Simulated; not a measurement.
**CaTiO3 (model cell, started as cubic perovskite with Ti in the octahedra): relaxing the cell for a phonon run**

Task: relax CaTiO3 (model cell, started as cubic perovskite with Ti in the octahedra) tightly.

Program: an electronic-structure code. Level of theory: DFT PBEsol, scalar-relativistic, plane waves, PAW; PAW set soft_1. Results are calculated unless marked as measured.

## 1. The structure

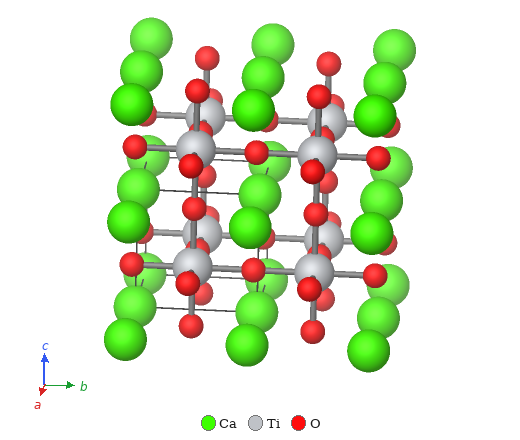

The starting structure, seen slightly off an axis (calcium green, titanium light grey, oxygen red). 2×2×2 cells are drawn. Some periodic images of atoms are drawn too.

As a file:

```cif
data_structure
_symmetry_space_group_name_H-M 'P 1'
_symmetry_Int_Tables_number 1
_cell_length_a 3.8500
_cell_length_b 3.8500
_cell_length_c 3.8500
_cell_angle_alpha 90.000
_cell_angle_beta 90.000
_cell_angle_gamma 90.000
_cell_volume 57.07
loop_
_atom_site_label
_atom_site_type_symbol
_atom_site_fract_x
_atom_site_fract_y
_atom_site_fract_z
_atom_site_occupancy
Ca1 Ca 0.00000 0.00000 0.00000 1
Ti2 Ti 0.50000 0.50000 0.50000 1
O3 O 0.50000 0.50000 0.00000 1
O4 O 0.50000 0.00000 0.50000 1
O5 O 0.00000 0.50000 0.50000 1
```

## 2. Probe on a coarse mesh

First a cheap look: the gap decides the mesh and the occupations, the pressure tells how far the cell has to move.

The input, input.yaml:

```yaml
crystal:
  lattice:
    - [3.85, 0.0, 0.0]
    - [0.0, 3.85, 0.0]
    - [0.0, 0.0, 3.85]
  atoms:
    - { symbol: Ca, position: [0.0, 0.0, 0.0] }
    - { symbol: Ti, position: [0.5, 0.5, 0.5] }
    - { symbol: O, position: [0.5, 0.5, 0.0] }
    - { symbol: O, position: [0.5, 0.0, 0.5] }
    - { symbol: O, position: [0.0, 0.5, 0.5] }
kpoints:
  mp_grid: { grid: [6, 6, 6] }
hamiltonian:
  xc: pbesol
  pseudopotentials: { kind: paw, paw: { folder: soft_1 }, xc_functional: pbe }
scf:
  occupations: { method: gaussian, width: 0.1 }
output:
  forces: true
  stress: true
  eigenvalues: true
```

On the command line:

```console
dft run input.yaml --threads 8 --pin off --max-ram 16384MiB --backend cpu --events-out ev --progress --plain --runs-dir out
```

Numbers of over 12 decimals in the logs are rounded to 6 here.

What it wrote:

```text
Engine: dft, x86_64-unknown-linux-gnu
Pseudopotentials: kind: paw
Pseudopotential: Ca, paw, valence charge 10, recommended cutoff 420 eV (normal), soft_1/Ca.paw
Pseudopotential: Ti, paw, valence charge 12, recommended cutoff 420 eV (normal), soft_1/Ti.paw
Pseudopotential: O, paw, valence charge 6, recommended cutoff 420 eV (normal), soft_1/O.paw
Functional definition: PBEsol
[...]
k-point 0: bands = [... 16 lower, 8.0747, 8.8565, 8.8565, 8.8565, 11.1774, 11.1774, 11.1774, 13.8093, ... 1 higher]
  k-point 1: bands = [... 16 lower, 7.8394, 8.0146, 8.7226, 8.7226, 11.2256, 11.7991, 11.7991, 13.9065, ... 1 higher]
  k-point 2: bands = [... 16 lower, 7.0303, 7.4307, 8.6010, 8.6010, 11.3270, 12.8120, 12.8120, 13.9378, ... 1 higher]
  k-point 19: bands = [... 16 lower, 4.9013, 9.2958, 9.2958, 9.2958, 13.9601, 13.9601, 13.9601, 15.0588, ... 1 higher]
[key lines of the parts left out:]
SCF converged after 8 iterations
Free energy (F): -5958.409941 eV
Fermi energy:    10.236628 eV
P = ⅓ Tr σ = -1.2509 GPa (-12.509 kbar)
```

It took 0.92 s on 8 threads of Intel Xeon at 2.70GHz, shared host; peak memory 0.4 GiB.

This step gave:

```yaml
pressure: -1.251 GPa
gap_on_the_k_mesh: 1.882 eV
volume_per_atom: 11.41 Å³
direct_gap_on_mesh: 2.321 eV
```

The coarse mesh shows a gap of 1.88 eV and a pressure of -1.3 GPa.

## 3. Relaxation

The cell and atoms are relaxed, since residual forces and stress would shift the frequencies.

input.yaml, the sections that differ from step 2:

```yaml
kpoints:
  mp_grid: { grid: [8, 8, 8] }
scf:
  occupations: { method: gaussian, width: 0.02 }
output:
  forces: true
  stress: true
  eigenvalues: true
  write_density: true
  write_potential: true
  elf: true
  volumetric_format: npy
relax:
  adjacent_minimum: "off"
  f_tol: 0.005
  max_steps: 80
  cell: { stress_tol: 0.05 }
# crystal, hamiltonian: as in step 2
```

What it wrote:

```text
[...]
Crystal: 5 atoms, lattice volume = 57.067 Å³
Basis set: ecut = 420 eV, 1141 PW (Γ), exchange–correlation on 54×54×54 points (8 copies of the dense FFT grid, shifted against one another)
Bands: 25, of which v1, the nominal top of the filled ones, is band 20 counted from 1 (19 counted from 0)
Symmetry: 48 space group operations
[...]
k-points: 35 of 512
[...]
SCF iter   1: F=—  HF=-5958.736954 eV  |F-HF|=—  |Δ(HF+E_count)|=         —  Δρ=5.74e-2  dr2=1.54e0  ethr=3.10e-3  ⟨swp⟩=7.4  Hψ=4278  notcnv=0
[...]
SCF iter   8: F=-5958.410511 eV  HF=-5958.410511 eV  |F-HF|=9.09e-13  |Δ(HF+E_count)|=   4.59e-8  Δρ=3.32e-6  dr2=4.53e-9  ethr=2.50e-10  ⟨swp⟩=13.5  Hψ=5766  notcnv=0
SCF 1 converged in 8 iterations: F = -5958.410511 eV  dr2 = 4.53e-9
[...]
relax step   1: F+E_penalty+E_count = -5958.41051066 eV  Δ(F+E_penalty+E_count) = +0.000e0 eV  max|allowed force component| = 6.037e-29 eV/Å  Δτ_max = 0.0000 Å  P = -1.254 GPa  Ω = 57.067 Å³  (8 SCF iters, dr2 threshold 1.00e-7 eV, accepted)
Crystal: 5 atoms, lattice volume = 56.756 Å³
[...]
iter 1 solved again at ethr=5.90e-7 eV; its pass at ethr=3.10e-3 eV (dr2=2.36e-4 eV) is discarded
[...]
SCF iter   6: F=-5958.412700 eV  HF=-5958.412700 eV  |F-HF|=6.09e-11  |Δ(HF+E_count)|=   2.19e-9  Δρ=4.67e-7  dr2=1.32e-10  ethr=5.65e-12  ⟨swp⟩=4.7  Hψ=4399  notcnv=0
SCF 2 converged in 6 iterations: F = -5958.412700 eV  dr2 = 1.32e-10
relax step   2: F+E_penalty+E_count = -5958.41269965 eV  Δ(F+E_penalty+E_count) = -2.189e-3 eV  max|allowed force component| = 9.771e-29 eV/Å  Δτ_max = 0.0000 Å  P = -0.208 GPa  Ω = 56.756 Å³  energy of the carried Pulay correction = +7.676e-4 eV  (6 SCF iters, dr2 threshold 5.00e-7 eV, accepted)
Crystal: 5 atoms, lattice volume = 56.695 Å³
[...]
SCF iter   6: F=-5958.412891 eV  HF=-5958.412891 eV  |F-HF|=3.64e-12  |Δ(HF+E_count)|=  9.82e-11  Δρ=9.42e-8  dr2=5.20e-12  ethr=1.00e-12  ⟨swp⟩=4.2  Hψ=3823  notcnv=0
SCF 3 converged in 6 iterations: F = -5958.412891 eV  dr2 = 5.20e-12
relax step   3: F+E_penalty+E_count = -5958.41289108 eV  Δ(F+E_penalty+E_count) = -1.914e-4 eV  max|allowed force component| = 8.625e-30 eV/Å  Δτ_max = 0.0000 Å  P = +0.002 GPa  Ω = 56.695 Å³  energy of the carried Pulay correction = +9.196e-4 eV  (6 SCF iters, dr2 threshold 1.08e-7 eV, accepted)
[...]
SCF iter   6: F=-5958.412134 eV  HF=-5958.412134 eV  |F-HF|=9.09e-13  |Δ(HF+E_count)|=    0.00e0  Δρ=6.18e-8  dr2=1.84e-12  ethr=1.00e-12  ⟨swp⟩=3.9  Hψ=3363  notcnv=0
SCF 4 converged in 6 iterations: F = -5958.412134 eV  dr2 = 1.84e-12
relax step   4: F+E_penalty+E_count = -5958.41213359 eV  Δ(F+E_penalty+E_count) = +7.575e-4 eV  max|allowed force component| = 5.351e-30 eV/Å  Δτ_max = 0.0000 Å  P = -0.026 GPa  Ω = 56.695 Å³  stress off target by 2.61e-2 GPa  SCF on the basis re-selected at this cell (its energy is not comparable with the rows above)  (6 SCF iters)
basis re-selected at this cell: Δ(F+E_penalty+E_count) = +7.575e-4 eV, ΔP = -0.028 GPa vs the last step (what re-selecting the basis moved, of the pressure what is left beyond the Pulay correction that the steps carried, after the strain that the cell walked since its last selection, with what the two solves' SCF thresholds leave and, on support functions, any second-order correction that the steps lacked; it is no m [...]
SCF converged after 6 iterations
Free energy (F): -5958.412134 eV
[...]
Internal energy: -5958.412134 eV  (E = F + TS)
E sigma→0 (E₀):  -5958.412134 eV
Fermi energy:    10.331620 eV
[...]
--- Stress (GPa, compression-positive) ---
       -0.026116      -0.000000      -0.000000
       -0.000000      -0.026116       0.000000
       -0.000000       0.000000      -0.026116
  P = ⅓ Tr σ = -0.0261 GPa (-0.261 kbar)
--- Band table (eV; the first three rows and the last of 35) ---
  k-point 0: bands = [... 16 lower, 8.1525, 8.9497, 8.9497, 8.9497, 11.2784, 11.2784, 11.2784, 13.9210, ... 1 higher]
  k-point 1: bands = [... 16 lower, 8.0101, 8.4201, 8.8575, 8.8575, 11.3069, 11.6632, 11.6632, 14.0141, ... 1 higher]
  k-point 2: bands = [... 16 lower, 7.4596, 7.6990, 8.7437, 8.7437, 11.3782, 12.4403, 12.4403, 14.0671, ... 1 higher]
  k-point 34: bands = [... 16 lower, 4.9652, 9.3849, 9.3849, 9.3849, 14.0925, 14.0925, 14.0925, 15.1691, ... 1 higher]
--- Relaxed structure (3 steps of the walk, 3 accepted, 1 SCFs on fresh bases) ---
  F+E_penalty+E_count = -5958.41213359 eV   max|allowed force component| = 5.351e-30 eV/Å   (the final SCF, on the basis selected at the relaxed cell)
  cell:  # Å, volume = 56.6946 Å³
    - [3.841616, 0, 0]
    - [0, 3.841616, 0.0]
    - [0, 0.0, 3.841616]
  atoms:
    - { symbol: Ca, position: [0, 0, 0] }
    - { symbol: Ti, position: [0.5, 0.5, 0.5] }
    - { symbol: O, position: [0.5, 0.5, 0] }
    - { symbol: O, position: [0.5, 0, 0.5] }
    - { symbol: O, position: [0, 0.5, 0.5] }
```

It took 4.8 s on 8 threads; peak memory 0.48 GiB; 23 s of CPU time.

Relaxation path:

```tsv
step	energy less that of the first step (eV)	largest force component (eV/Å)	pressure (GPa)	volume (Å³)
1	0.0000	0.0000	-1.25	57.07
2	-0.0022	0.0000	-0.21	56.76
3	-0.0024	0.0000	0.00	56.69
4*	-0.0016	0.0000	-0.03	56.69
```

Relaxation steps marked * repeat the geometry before them on a plane-wave basis chosen anew for their cell, so energy and pressure can jump there.

The run keeps the 48 symmetry operations that it works with, so distortions that break them were not tested.

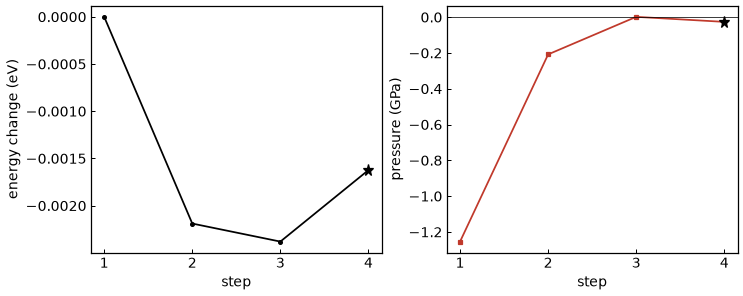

Energy and pressure along the relaxation. Stars mark steps on a basis chosen anew.

```tsv
conventional cell, symmetrised	before	after	change
a (Å)	3.850	3.842	-0.2 %
b (Å)	3.850	3.842	-0.2 %
c (Å)	3.850	3.842	-0.2 %
volume (Å³/atom)	11.41	11.34	-0.7 %
```

Final coordinates:

```xyz
5
Lattice="3.8416 0.0000 0.0000 0.0000 3.8416 0.0000 0.0000 0.0000 3.8416" Properties=species:S:1:pos:R:3 pbc="T T T"
Ca    0.0000    0.0000    0.0000
Ti    1.9208    1.9208    1.9208
O     1.9208    1.9208    0.0000
O     1.9208    0.0000    1.9208
O     0.0000    1.9208    1.9208
```

Numbers from this step:

* pressure: -0.02612 GPa
* gap on the k-mesh: 1.894 eV
* volume per atom: 11.34 Å³
* direct gap on mesh: 2.329 eV

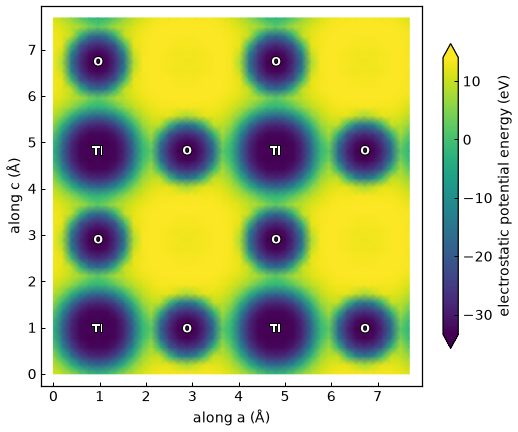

Electrostatic potential energy in the ac plane at fractional y = 0.500, with atoms of Ti and O within 0.2 Å of it. With pseudopotentials it is smooth inside the atoms' cores, unlike the true potential. The map starts off the cell's origin, so that atoms lie inside it.

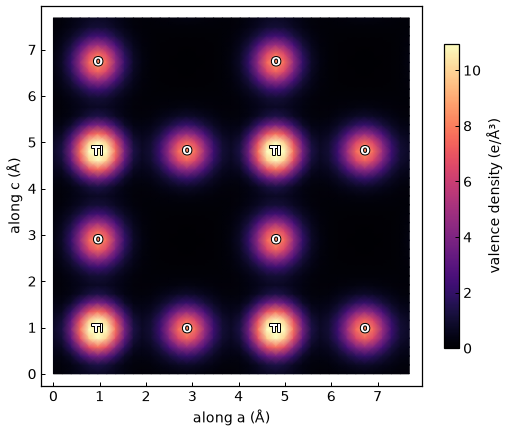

Valence density in the ac plane at fractional y = 0.500, with atoms of Ti and O within 0.2 Å of it. It is the smooth field of the valence electrons, not physical close to the nuclei. The map starts off the cell's origin, so that atoms lie inside it.

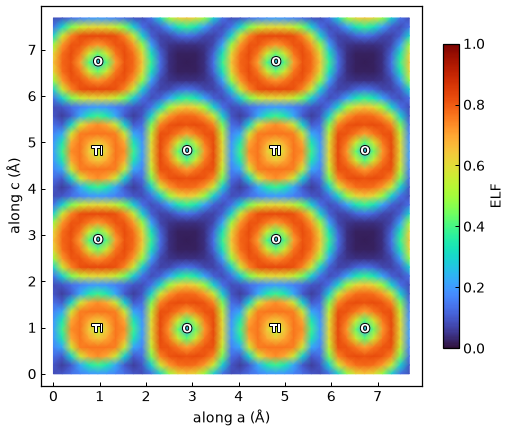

ELF in the ac plane at fractional y = 0.500, with atoms of Ti and O within 0.2 Å of it. It is the smooth field of the valence electrons, not physical close to the nuclei. The map starts off the cell's origin, so that atoms lie inside it.

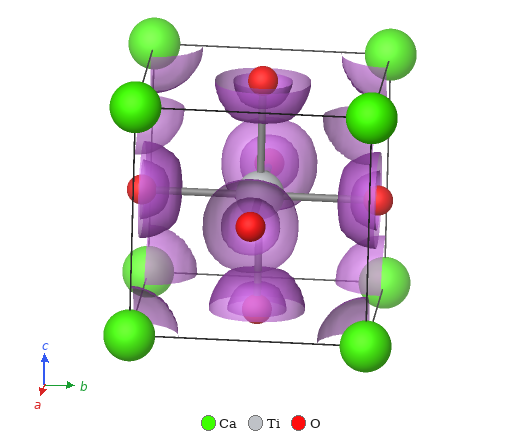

Surface of ELF = 0.78.

In this step the volume went from 11.41 to 11.34 Å³/atom.

## 4. Relaxing to small forces for the phonons

Phonons need a cell at rest on their own settings, so the relaxation is repeated with tight tolerances on forces and stress on the k mesh and occupations of the first response run.

input.yaml, the sections that differ from step 3:

```yaml
crystal:
  lattice:
    - [3.8416161918, 0.0, 0.0]
    - [0.0, 3.8416161918, 0.0]
    - [0.0, 0.0, 3.8416161918]
  atoms:
    - { symbol: Ca, position: [0.0, 0.0, 0.0] }
    - { symbol: Ti, position: [0.5, 0.5, 0.5] }
    - { symbol: O, position: [0.5, 0.5, 0.0] }
    - { symbol: O, position: [0.5, 0.0, 0.5] }
    - { symbol: O, position: [0.0, 0.5, 0.5] }
scf:
  occupations: { method: fixed }
output:
  forces: true
  stress: true
  eigenvalues: true
relax:
  adjacent_minimum: "off"
  f_tol: 0.001
  max_steps: 60
  cell: { stress_tol: 0.01 }
# kpoints, hamiltonian: as in step 3
```

What it wrote:

```text
[...]
Crystal: 5 atoms, lattice volume = 56.695 Å³
Basis set: ecut = 420 eV, 1141 PW (Γ), exchange–correlation on 54×54×54 points (8 copies of the dense FFT grid, shifted against one another)
Bands: 25, of which v1, the nominal top of the filled ones, is band 20 counted from 1 (19 counted from 0)
[... 1 set-up line as in the run before ...]
[...]
k-points: 35 of 512
[...]
--- Relaxed structure (2 steps of the walk, 2 accepted, 1 SCFs on fresh bases) ---
[...]
cell:  # Å, volume = 56.6883 Å³
    - [3.841474, 0.0, 0.0]
    - [0.0, 3.841474, 0.0]
    - [0.0, 0.0, 3.841474]
  atoms:
    - { symbol: Ca, position: [0, 0, 0] }
    - { symbol: Ti, position: [0.5, 0.5, 0.5] }
    - { symbol: O, position: [0.5, 0.5, 0] }
    - { symbol: O, position: [0.5, 0.0, 0.5] }
    - { symbol: O, position: [0, 0.5, 0.5] }
[key lines of the parts left out:]
SCF converged after 10 iterations
Free energy (F): -5958.412150 eV
Fermi energy:    9.386390 eV
P = ⅓ Tr σ = -0.0050 GPa (-0.050 kbar)
```

Wall time 3.1 s (8 threads); peak memory 0.47 GiB; 16 s of CPU time.

Little changed from the start: no atom moved by 0.005 Å and no cell edge by 0.1 %.

This step gave:

| Property | Result |
| --- | --- |
| pressure | -0.004951 GPa |

The forces vanish by symmetry and the pressure is -0.005 GPa, within the tolerances set. The cell now holds 11.34 Å³/atom.

## 5. What came out

```json
{"space group after relaxation (within 0.01 Å)": "Pm-3m", "lattice constant a": "3.841 Å", "lattice constant b": "3.841 Å", "lattice constant c": "3.841 Å", "volume per atom": "11.3 Å³", "gap on the k-mesh": "1.89 eV"}
```

**Reading.** The forces vanish by symmetry and the pressure is -0.005 GPa, within the tolerances set. The cell now holds 11.34 Å³/atom. The relaxation keeps the symmetry of its start, so it says nothing on stability against lower symmetry. The PAW files were made for PBE and serve the other functionals too. The starting cell was built on a prototype and not taken from a measurement, so the phase need not exist.

[Logs are printed without paths, hosts, clocks, repeated set-up lines and the standing remarks that a program may print on its own settings, such as how far it seeks lower states.]

[Hosts, paths, dates, database ids (printed as entryN), source tags and the programs' standing remarks are cut or masked in the printed files.]
